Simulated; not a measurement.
# Decaying states in the gap of Na2ZnCdF6

Aim: relax a made-up compound, Na2ZnCdF6, and see how good a tunnel barrier it would be. It is built by putting Zn for part of the Cd in the NaCdF3 structure of space group R3c, with the volume rescaled by atomic radii. The parent structure comes from the Materials Project.

Method: PBEsol DFT, plane waves, PAW files, in the first sound run; inputs show where later runs differ.

The structure was built from a prototype and need not be the compound's stable phase.

## Step 1: Set-up

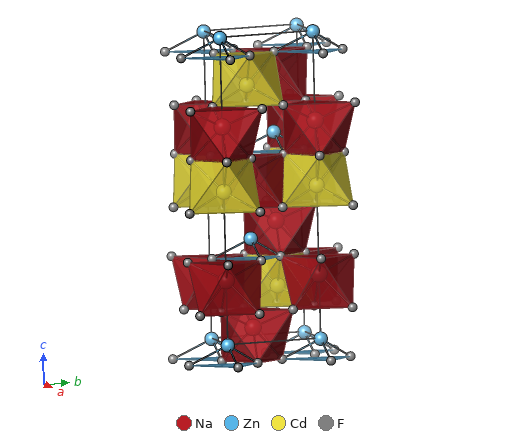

The starting structure, seen slightly off an axis (sodium red, zinc blue, cadmium yellow, fluorine grey). This picture shows the conventional cell, with its axes. Some periodic images of atoms are drawn too.

## Step 2: Cell and atoms at rest

The substituted atoms don't fit the parent's cell, so cell and atoms relax together. A small smearing keeps the run stable in case the gap closes on the way.

The input, input.yaml:

```yaml
crystal:
  lattice:
    - [2.820404415, 1.6283612482, 4.9176730926]
    - [-2.820404415, 1.6283612482, 4.9176730926]
    - [0.0, -3.2567224964, 4.9176730926]
  atoms:
    - { symbol: Na, position: [0.2916034, 0.2916034, 0.2916034] }
    - { symbol: Na, position: [0.7916034, 0.7916034, 0.7916034] }
    - { symbol: Zn, position: [0.00258627, 0.00258627, 0.00258627] }
    - { symbol: Cd, position: [0.50258627, 0.50258627, 0.50258627] }
    - { symbol: F, position: [0.10957593, 0.39076832, 0.70146508] }
    - { symbol: F, position: [0.39076832, 0.70146508, 0.10957593] }
    - { symbol: F, position: [0.70146508, 0.10957593, 0.39076832] }
    - { symbol: F, position: [0.20146508, 0.89076832, 0.60957593] }
    - { symbol: F, position: [0.60957593, 0.20146508, 0.89076832] }
    - { symbol: F, position: [0.89076832, 0.60957593, 0.20146508] }
kpoints:
  mp_grid: { grid: [6, 6, 6] }
scf:
  occupations: { method: gaussian, width: 0.03 }
hamiltonian:
  xc: pbesol
output:
  forces: true
  stress: true
relax:
  f_tol: 0.02
  max_steps: 60
  cell: {}
```

On the command line:

```sh
$ dft run input.yaml --threads 2 --pin off --max-ram 4096MiB --backend cpu --events-out ev --progress --plain --runs-dir out
```

Numbers of over 12 decimals in the logs are rounded to 6 here.

Log:

```text
Engine: dft, aarch64-unknown-linux-gnu
Pseudopotentials: kind: paw
Pseudopotential: Na, paw, valence charge 9, recommended cutoff 420 eV (normal), Na.paw
Pseudopotential: Zn, paw, valence charge 12, recommended cutoff 420 eV (normal), Zn.paw
Pseudopotential: Cd, paw, valence charge 20, recommended cutoff 420 eV (normal), Cd.paw
Pseudopotential: F, paw, valence charge 7, recommended cutoff 420 eV (normal), F.paw
Functional definition: PBEsol
  exchange = pbesol_x
  correlation = pbesol_c
Crystal: 10 atoms, lattice volume = 135.511 Å³
Basis set: ecut = 420 eV, 2657 PW (Γ), exchange–correlation on 80×80×80 points (8 copies of the dense FFT grid, shifted against one another)
Bands: 56, of which v1, the nominal top of the filled ones, is band 46 counted from 1 (45 counted from 0)
Symmetry: 3 space group operations
Space group: R3 (ITA 146), of the structure as read, at distance tolerance 5.1e-5 Å
k-points: 40 of 216 (time reversal used)
Non-local potential: Na, projectors of the file, l = 0: 3, l = 1: 2, l = 2: 1
Non-local potential: Zn, projectors of the file, l = 0: 2, l = 1: 2, l = 2: 3, l = 3: 1
Non-local potential: Cd, projectors of the file, l = 0: 3, l = 1: 2, l = 2: 2, l = 3: 1
Non-local potential: F, projectors of the file, l = 0: 2, l = 1: 2, l = 2: 1
PAW form: soft (Blöchl's): semilocal exchange-correlation on the pseudo side does not see the compensation charge
PAW frozen core: Na, regenerated for the run's functional, and the local potential with it (the file was generated under x = pbe(κ = 0.804, μ = 0.219515), c = pbe(β = 0.066725))
PAW frozen core: Zn, regenerated for the run's functional, and the local potential with it (the file was generated under x = pbe(κ = 0.804, μ = 0.219515), c = pbe(β = 0.066725))
PAW frozen core: Cd, regenerated for the run's functional, and the local potential with it (the file was generated under x = pbe(κ = 0.804, μ = 0.219515), c = pbe(β = 0.066725))
PAW frozen core: F, regenerated for the run's functional, and the local potential with it (the file was generated under x = pbe(κ = 0.804, μ = 0.219515), c = pbe(β = 0.066725))
PAW one-centre angular grid: Na, 110 points (default); XC on 64 Gauss nodes
PAW one-centre angular grid: Zn, 590 points (default); XC on 64 Gauss nodes
PAW one-centre angular grid: Cd, 590 points (default); XC on 64 Gauss nodes
PAW one-centre angular grid: F, 110 points (default); XC on 64 Gauss nodes
Initial density: superposition of atomic densities (neutral atoms: chi_scale 0, normalization atom), corrected by the library's trained network
Initial wavefunctions: pseudopotential atomic-orbital guess
Functional: x = pbesol(κ = 0.804, μ = 0.123457), c = pbesol(β = 0.046)
SCF iter   1: F=—  HF=-19226.293358 eV  |F-HF|=—  |Δ(HF+E_count)|=         —  Δρ=1.37e-2  dr2=1.58e-1  ethr=1.77e-3  ⟨swp⟩=6.0  Hψ=8388  notcnv=0  defer=4
preconditioner: auto → Resta (q_TF=auto, 2.558 Å⁻¹)  ε∞=3.6  [insulator: Δε(μ)=3.315 eV  Ē_g=17.655 eV  σ=0.030 eV  W_gap=1.00  n_scr=34 (ndim 8)  ℏωp=28.5 eV  f_vac=0.182  D(μ)=0.00/eV (n_scr^D=0)  ε∞_Penn≈3.6]
SCF iter   2: F=—  HF=-19226.247410 eV  |F-HF|=—  |Δ(HF+E_count)|=   4.59e-2  Δρ=2.42e-3  dr2=3.42e-3  ethr=1.72e-4  ⟨swp⟩=2.5  Hψ=4331  notcnv=0  defer=148
SCF iter   3: F=—  HF=-19226.246954 eV  |F-HF|=—  |Δ(HF+E_count)|=   4.56e-4  Δρ=8.28e-4  dr2=6.80e-4  ethr=3.71e-6  ⟨swp⟩=2.0  Hψ=3248  notcnv=0  defer=148
SCF iter   4: F=—  HF=-19226.247074 eV  |F-HF|=—  |Δ(HF+E_count)|=   1.20e-4  Δρ=3.34e-4  dr2=1.12e-4  ethr=7.40e-7  ⟨swp⟩=3.0  Hψ=3432  notcnv=0  defer=148
SCF iter   5: F=—  HF=-19226.247087 eV  |F-HF|=—  |Δ(HF+E_count)|=   1.29e-5  Δρ=1.15e-4  dr2=1.21e-5  ethr=1.21e-7  ⟨swp⟩=2.0  Hψ=3197  notcnv=0  defer=148
SCF iter   6: F=—  HF=-19226.247101 eV  |F-HF|=—  |Δ(HF+E_count)|=   1.36e-5  Δρ=3.76e-5  dr2=1.92e-6  ethr=1.31e-8  ⟨swp⟩=2.0  Hψ=3172  notcnv=0  defer=148
SCF iter   7: F=-19226.247103 eV  HF=-19226.247103 eV  |F-HF|=5.98e-8  |Δ(HF+E_count)|=   2.36e-6  Δρ=6.74e-6  dr2=7.53e-8  ethr=1.09e-10  ⟨swp⟩=3.0  Hψ=8983  notcnv=0
SCF 1 converged in 7 iterations: F = -19226.247103 eV  dr2 = 7.53e-8
  greatest PAW one-centre occupation: 1.000 electrons in one spin orbital (limit 2), on the Cd atom at site 3 (counted from 0), in its partial waves of l = 1
relax step   1: F+E_penalty+E_count = -19226.24710303 eV  Δ(F+E_penalty+E_count) = +0.000e0 eV  max|allowed force component| = 1.217e0 eV/Å  Δτ_max = 0.0000 Å  P = -2.675 GPa  Ω = 135.511 Å³  (7 SCF iters, dr2 threshold 1.00e-7 eV, accepted)
Crystal: 10 atoms, lattice volume = 132.928 Å³
Basis set: ecut = 420 eV, 2591 PW (Γ), exchange–correlation on 80×80×80 points (8 copies of the dense FFT grid, shifted against one another)
Initial density: handed on by an earlier stage of this run
Initial wavefunctions: those handed on with the density
iter 1 solved again at ethr=1.23e-4 eV; its pass at ethr=3.10e-3 eV (dr2=1.13e-1 eV) is discarded
SCF iter   1: F=—  HF=-19226.757875 eV  |F-HF|=—  |Δ(HF+E_count)|=         —  Δρ=1.62e-2  dr2=1.14e-1  ethr=1.23e-4  ⟨swp⟩=2.3  Hψ=9899  notcnv=0
preconditioner: auto → Resta (q_TF=auto, 2.566 Å⁻¹)  ε∞=3.6  [insulator: Δε(μ)=3.642 eV  Ē_g=18.001 eV  σ=0.030 eV  W_gap=1.00  n_scr=34 (ndim 8)  ℏωp=28.8 eV  f_vac=0.173  D(μ)=0.00/eV (n_scr^D=0)  ε∞_Penn≈3.6]
SCF iter   2: F=—  HF=-19226.724968 eV  |F-HF|=—  |Δ(HF+E_count)|=   3.29e-2  Δρ=7.96e-3  dr2=2.38e-2  ethr=1.23e-4  ⟨swp⟩=2.0  Hψ=3549  notcnv=0
SCF iter   3: F=—  HF=-19226.719543 eV  |F-HF|=—  |Δ(HF+E_count)|=   5.43e-3  Δρ=2.07e-3  dr2=3.01e-3  ethr=2.58e-5  ⟨swp⟩=2.1  Hψ=3768  notcnv=0  defer=5
SCF iter   4: F=—  HF=-19226.717947 eV  |F-HF|=—  |Δ(HF+E_count)|=   1.60e-3  Δρ=6.70e-4  dr2=2.46e-4  ethr=3.27e-6  ⟨swp⟩=2.0  Hψ=3565  notcnv=0  defer=41
SCF iter   5: F=—  HF=-19226.717993 eV  |F-HF|=—  |Δ(HF+E_count)|=   4.62e-5  Δρ=2.22e-4  dr2=4.81e-5  ethr=2.67e-7  ⟨swp⟩=2.2  Hψ=3406  notcnv=0  defer=41
SCF iter   6: F=—  HF=-19226.717982 eV  |F-HF|=—  |Δ(HF+E_count)|=   1.12e-5  Δρ=6.67e-5  dr2=5.92e-6  ethr=5.23e-8  ⟨swp⟩=2.0  Hψ=3611  notcnv=0  defer=41
SCF iter   7: F=-19226.717984 eV  HF=-19226.717984 eV  |F-HF|=6.59e-8  |Δ(HF+E_count)|=   1.96e-6  Δρ=2.95e-5  dr2=9.71e-7  ethr=1.09e-9  ⟨swp⟩=4.0  Hψ=7291  notcnv=0
SCF 2 converged in 7 iterations: F = -19226.717984 eV  dr2 = 9.71e-7
relax step   2: F+E_penalty+E_count = -19226.71798406 eV  Δ(F+E_penalty+E_count) = -4.709e-1 eV  max|allowed force component| = 6.393e-1 eV/Å  Δτ_max = 0.0979 Å  P = -1.510 GPa  Ω = 132.928 Å³  energy of the carried Pulay correction = +9.668e-3 eV  (7 SCF iters, dr2 threshold 1.00e-6 eV, accepted)
Crystal: 10 atoms, lattice volume = 129.778 Å³
Basis set: ecut = 420 eV, 2555 PW (Γ), exchange–correlation on 80×80×80 points (8 copies of the dense FFT grid, shifted against one another)
iter 1 solved again at ethr=1.92e-4 eV; its pass at ethr=3.10e-3 eV (dr2=1.77e-1 eV) is discarded
SCF iter   1: F=—  HF=-19226.916896 eV  |F-HF|=—  |Δ(HF+E_count)|=         —  Δρ=1.94e-2  dr2=1.78e-1  ethr=1.92e-4  ⟨swp⟩=2.3  Hψ=9891  notcnv=0
preconditioner: auto → Resta (q_TF=auto, 2.576 Å⁻¹)  ε∞=3.5  [insulator: Δε(μ)=3.426 eV  Ē_g=18.279 eV  σ=0.030 eV  W_gap=1.00  n_scr=32 (ndim 8)  ℏωp=29.2 eV  f_vac=0.172  D(μ)=0.00/eV (n_scr^D=0)  ε∞_Penn≈3.5]
SCF iter   2: F=—  HF=-19226.861824 eV  |F-HF|=—  |Δ(HF+E_count)|=   5.51e-2  Δρ=9.31e-3  dr2=3.74e-2  ethr=1.92e-4  ⟨swp⟩=2.1  Hψ=3514  notcnv=0
SCF iter   3: F=—  HF=-19226.852482 eV  |F-HF|=—  |Δ(HF+E_count)|=   9.34e-3  Δρ=2.60e-3  dr2=4.66e-3  ethr=4.07e-5  ⟨swp⟩=2.2  Hψ=3568  notcnv=0
SCF iter   4: F=—  HF=-19226.849906 eV  |F-HF|=—  |Δ(HF+E_count)|=   2.58e-3  Δρ=8.50e-4  dr2=3.86e-4  ethr=5.07e-6  ⟨swp⟩=2.0  Hψ=3726  notcnv=0  defer=86
SCF iter   5: F=—  HF=-19226.849975 eV  |F-HF|=—  |Δ(HF+E_count)|=   6.97e-5  Δρ=2.56e-4  dr2=6.45e-5  ethr=4.20e-7  ⟨swp⟩=2.0  Hψ=3564  notcnv=0  defer=86
SCF iter   6: F=—  HF=-19226.849963 eV  |F-HF|=—  |Δ(HF+E_count)|=   1.25e-5  Δρ=8.14e-5  dr2=6.59e-6  ethr=7.01e-8  ⟨swp⟩=2.1  Hψ=3651  notcnv=0  defer=86
SCF iter   7: F=-19226.849966 eV  HF=-19226.849966 eV  |F-HF|=1.21e-7  |Δ(HF+E_count)|=   3.13e-6  Δρ=2.69e-5  dr2=9.15e-7  ethr=1.09e-9  ⟨swp⟩=4.0  Hψ=7572  notcnv=0
SCF 3 converged in 7 iterations: F = -19226.849966 eV  dr2 = 9.15e-7
relax step   3: F+E_penalty+E_count = -19226.84996598 eV  Δ(F+E_penalty+E_count) = -1.320e-1 eV  max|allowed force component| = 3.243e-1 eV/Å  Δτ_max = 0.1233 Å  P = +1.695 GPa  Ω = 129.778 Å³  energy of the carried Pulay correction = +2.172e-2 eV  (7 SCF iters, dr2 threshold 1.00e-6 eV, accepted)
[...]
relax step   4: F+E_penalty+E_count = -19226.87839085 eV  Δ(F+E_penalty+E_count) = -2.842e-2 eV  max|allowed force component| = 9.741e-2 eV/Å  Δτ_max = 0.0384 Å  P = +0.155 GPa  Ω = 132.395 Å³  energy of the carried Pulay correction = +1.169e-2 eV  (7 SCF iters, dr2 threshold 1.00e-6 eV, accepted)
[...]
relax step   5: F+E_penalty+E_count = -19226.88076016 eV  Δ(F+E_penalty+E_count) = -2.369e-3 eV  max|allowed force component| = 2.726e-2 eV/Å  Δτ_max = 0.0193 Å  P = -0.091 GPa  Ω = 132.637 Å³  energy of the carried Pulay correction = +1.077e-2 eV  (6 SCF iters, dr2 threshold 5.93e-7 eV, accepted)
[...]
relax step   6: F+E_penalty+E_count = -19226.88184961 eV  Δ(F+E_penalty+E_count) = -1.089e-3 eV  max|allowed force component| = 1.071e-2 eV/Å  Δτ_max = 0.0077 Å  P = -0.012 GPa  Ω = 132.467 Å³  energy of the carried Pulay correction = +1.141e-2 eV  (7 SCF iters, dr2 threshold 7.85e-8 eV, accepted)
[...]
relax step   7: F+E_penalty+E_count = -19226.87165519 eV  Δ(F+E_penalty+E_count) = +1.019e-2 eV  max|allowed force component| = 1.070e-2 eV/Å  Δτ_max = 0.0000 Å  P = -0.143 GPa  Ω = 132.467 Å³  stress off target by 1.85e-1 GPa  SCF on the basis re-selected at this cell (its energy is not comparable with the rows above)  (6 SCF iters)
[...]
relax step   8: F+E_penalty+E_count = -19226.87311421 eV  Δ(F+E_penalty+E_count) = -1.459e-3 eV  max|allowed force component| = 8.303e-3 eV/Å  Δτ_max = 0.0091 Å  P = +0.016 GPa  Ω = 132.151 Å³  energy of the carried Pulay correction = +1.245e-3 eV  (7 SCF iters, dr2 threshold 8.58e-8 eV, accepted)
iter 1 solved again at ethr=2.30e-7 eV; its pass at ethr=3.10e-3 eV (dr2=2.12e-4 eV) is discarded
SCF iter   1: F=—  HF=-19226.871792 eV  |F-HF|=—  |Δ(HF+E_count)|=         —  Δρ=3.13e-5  dr2=1.89e-7  ethr=2.30e-7  ⟨swp⟩=3.0  Hψ=13570  notcnv=0
SCF iter   2: F=—  HF=-19226.871802 eV  |F-HF|=—  |Δ(HF+E_count)|=   1.01e-5  Δρ=1.49e-5  dr2=6.41e-8  ethr=2.05e-10  ⟨swp⟩=2.0  Hψ=4074  notcnv=0
SCF iter   3: F=—  HF=-19226.871802 eV  |F-HF|=—  |Δ(HF+E_count)|=   5.97e-8  Δρ=5.67e-6  dr2=7.08e-9  ethr=6.97e-11  ⟨swp⟩=2.0  Hψ=3103  notcnv=0
SCF iter   4: F=—  HF=-19226.871802 eV  |F-HF|=—  |Δ(HF+E_count)|=   1.00e-8  Δρ=8.32e-7  dr2=7.42e-10  ethr=7.70e-12  ⟨swp⟩=2.0  Hψ=3840  notcnv=0
SCF iter   5: F=—  HF=-19226.871802 eV  |F-HF|=—  |Δ(HF+E_count)|=  1.46e-11  Δρ=3.29e-7  dr2=2.31e-10  ethr=1.00e-12  ⟨swp⟩=2.0  Hψ=3152  notcnv=0
SCF iter   6: F=-19226.871802 eV  HF=-19226.871802 eV  |F-HF|=2.18e-11  |Δ(HF+E_count)|=  2.15e-10  Δρ=1.21e-7  dr2=3.27e-11  ethr=1.00e-12  ⟨swp⟩=4.0  Hψ=7043  notcnv=0
SCF 9 converged in 6 iterations: F = -19226.871802 eV  dr2 = 3.27e-11
relax step   9: F+E_penalty+E_count = -19226.87180172 eV  Δ(F+E_penalty+E_count) = +1.312e-3 eV  max|allowed force component| = 8.398e-3 eV/Å  Δτ_max = 0.0000 Å  P = +0.005 GPa  Ω = 132.151 Å³  stress off target by 2.52e-2 GPa  SCF on the basis re-selected at this cell (its energy is not comparable with the rows above)  (6 SCF iters)
basis re-selected at this cell: Δ(F+E_penalty+E_count) = +1.312e-3 eV, ΔP = -0.011 GPa vs the last step (what re-selecting the basis moved, of the pressure what is left beyond the Pulay correction that the steps carried, after the strain that the cell walked since its last selection, with what the two solves' SCF thresholds leave and, on support functions, any second-order correction that the steps lacked; it is no m [...]
SCF converged after 6 iterations
Free energy (F): -19226.871802 eV
Harris-Foulkes:  -19226.871802 eV  (|F-HF|=2.18e-11)
Internal energy: -19226.871802 eV  (E = F + TS)
E sigma→0 (E₀):  -19226.871802 eV
Fermi energy:    4.932640 eV
--- Per-component energies (eV) ---
  E_band       = -1095.093885
  E_kinetic    = 2115.683340
  E_local      = -11309.633772  (includes V_loc(G=0)·N_el)
  E_nonlocal   = 1340.806027
  E_hartree    = 4582.633012
  E_xc         = -857.256798
  E_vxc        = -978.246026  (∫ρ·V_xc dr)
  E_paw        = -7485.882010  (= ΣΔE_a)
  E_vpaw       = -1428.981306  (= ΣTr[D̂ρ^β])
  E_aug_tail   = 0.011766  (compensation charges beyond the density's cutoff)
  E_ewald      = -7614.736726
  E_core_change = 1.503358  (= ΣΔE_core)
  E_smearing   = -0.000000  (= −TS)
  E_closure    = 0.000000  (closes the sum)
  Σ components = -19226.871802   (vs F -19226.871802, Δ=0.00e0)
--- Forces (eV/Å), atoms counted from 1 ---
  atom   1  Na    -0.00000000     0.00000000     0.00503583
  atom   2  Na     0.00000000    -0.00000000     0.00247259
  atom   3  Zn     0.00000000    -0.00000000     0.00277820
  atom   4  Cd     0.00000000     0.00000000    -0.00839817
  atom   5  F      0.00136620    -0.00613953    -0.00116848
  atom   6  F     -0.00600009     0.00188660    -0.00116848
  atom   7  F      0.00463389     0.00425293    -0.00116848
  atom   8  F     -0.00062333     0.00020181     0.00053733
  atom   9  F      0.00013689    -0.00064072     0.00053733
  atom  10  F      0.00048644     0.00043891     0.00053733
  max |Σ_I F_I| component: 4.98e-6 eV/Å
--- Stress (GPa, compression-positive) ---
        0.020281       0.000000       0.000000
       -0.000000       0.020281       0.000000
        0.000000       0.000000      -0.025227
  P = ⅓ Tr σ = 0.0051 GPa (0.051 kbar)
--- Relaxed structure (7 steps of the walk, 7 accepted, 2 SCFs on fresh bases) ---
  F+E_penalty+E_count = -19226.87180172 eV   max|allowed force component| = 8.398e-3 eV/Å   (the final SCF, on the basis selected at the relaxed cell)
  cell:  # Å, volume = 132.1510 Å³
    - [2.806168, 1.620142, 4.844537]
    - [-2.806168, 1.620142, 4.844537]
    - [-6.548894181531551e-19, -3.240284, 4.844537]
  atoms:
    - { symbol: Na, position: [0.286125, 0.286125, 0.286125] }
    - { symbol: Na, position: [0.783734, 0.783734, 0.783734] }
    - { symbol: Zn, position: [-0.00174937, -0.00174937, -0.00174937] }
    - { symbol: Cd, position: [0.501248, 0.501248, 0.501248] }
    - { symbol: F, position: [0.120001, 0.349105, 0.732731] }
    - { symbol: F, position: [0.349105, 0.732731, 0.120001] }
    - { symbol: F, position: [0.732731, 0.120001, 0.349105] }
    - { symbol: F, position: [0.203779, 0.878168, 0.638856] }
    - { symbol: F, position: [0.638856, 0.203779, 0.878168] }
    - { symbol: F, position: [0.878168, 0.638856, 0.203779] }
```

The job ended after 1.7 min (2 threads of Arm Neoverse V2, shared host; peak memory 0.54 GiB; 3.4 min of CPU time).

Step by step:

| step | energy less that of the first step (eV) | largest force component (eV/Å) | pressure (GPa) | volume (Å³) |
| --- | --- | --- | --- | --- |
| 1 | 0.0000 | 1.2174 | -2.68 | 135.51 |
| 2 | -0.4709 | 0.6393 | -1.51 | 132.93 |
| 3 | -0.6029 | 0.3243 | 1.69 | 129.78 |
| 4 | -0.6313 | 0.0974 | 0.15 | 132.39 |
| 5 | -0.6337 | 0.0273 | -0.09 | 132.64 |
| 6 | -0.6347 | 0.0107 | -0.01 | 132.47 |
| 7* | -0.6246 | 0.0107 | -0.14 | 132.47 |
| 8 | -0.6260 | 0.0083 | 0.02 | 132.15 |
| 9* | -0.6247 | 0.0084 | 0.01 | 132.15 |

Relaxation steps marked * repeat the geometry before them on a plane-wave basis chosen anew for their cell, so energy and pressure can jump there.

Forces are held to the 3 operations that the run works with; a distortion that breaks them can't arise in this run.

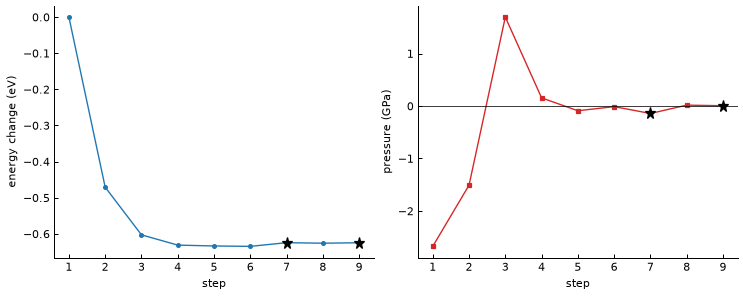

Energy and pressure along the relaxation. Stars mark steps on a basis chosen anew.

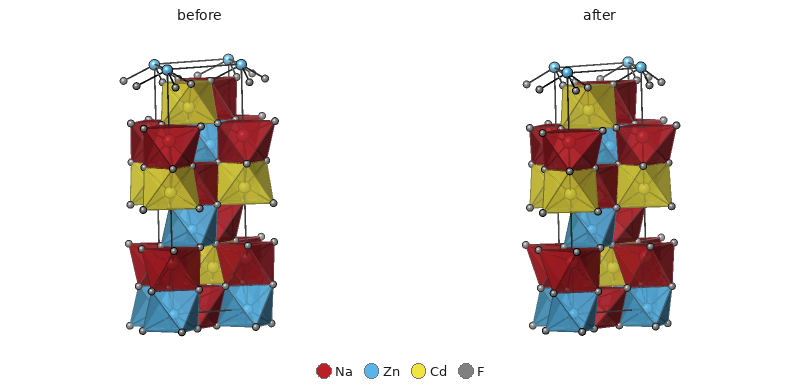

Before and after, at one scale.

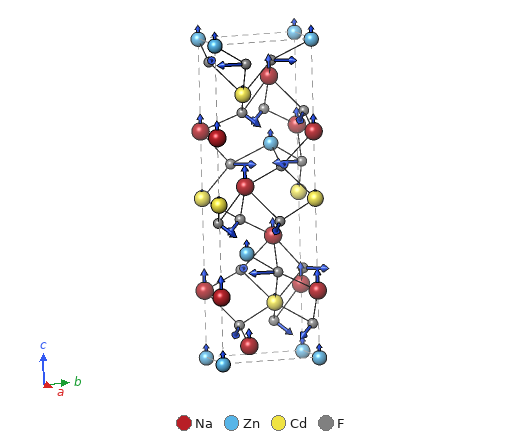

Displacements in the relaxation, exaggerated, measured against the changing cell; the longest in the cell stands for 0.21 Å. Bonds to atoms that aren't drawn are left out. Some periodic images of atoms are drawn too.

| conventional cell, symmetrised | before | after | change |
| --- | --- | --- | --- |
| a (Å) | 5.641 | 5.612 | -0.5 % |
| b (Å) | 5.641 | 5.612 | -0.5 % |
| c (Å) | 14.753 | 14.534 | -1.5 % |
| volume (Å³/atom) | 13.55 | 13.22 | -2.5 % |

The atoms that moved most (Å, as changes of fractional coordinates times the final cell):

| atom | dx | dy | dz | length |
| --- | --- | --- | --- | --- |
| F7 | 0.058 | 0.203 | 0.000 | 0.211 |
| F6 | -0.205 | -0.051 | 0.000 | 0.211 |
| F5 | 0.146 | -0.152 | 0.000 | 0.211 |
| F9 | 0.076 | 0.092 | 0.092 | 0.151 |
| F10 | -0.118 | 0.020 | 0.092 | 0.151 |
| F8 | 0.042 | -0.112 | 0.092 | 0.151 |
| Na2 | 0.000 | 0.000 | -0.114 | 0.114 |
| Na1 | 0.000 | 0.000 | -0.080 | 0.080 |

Numbers from this step:

```yaml
free_energy: -19226.8718 eV
fermi_energy: 4.933 eV
pressure: 0.005112 GPa
```

The largest force component on a free atom ends at 0.0084 eV/Å.

(Part 1 of 3 ends here.)

[Logs are printed without paths, hosts, clocks, repeated set-up lines and the standing remarks that a program may print on its own settings, such as how far it seeks lower states.]

[Hosts, paths, dates, database ids (printed as entryN), source tags and the programs' standing remarks are cut or masked in the printed files.]
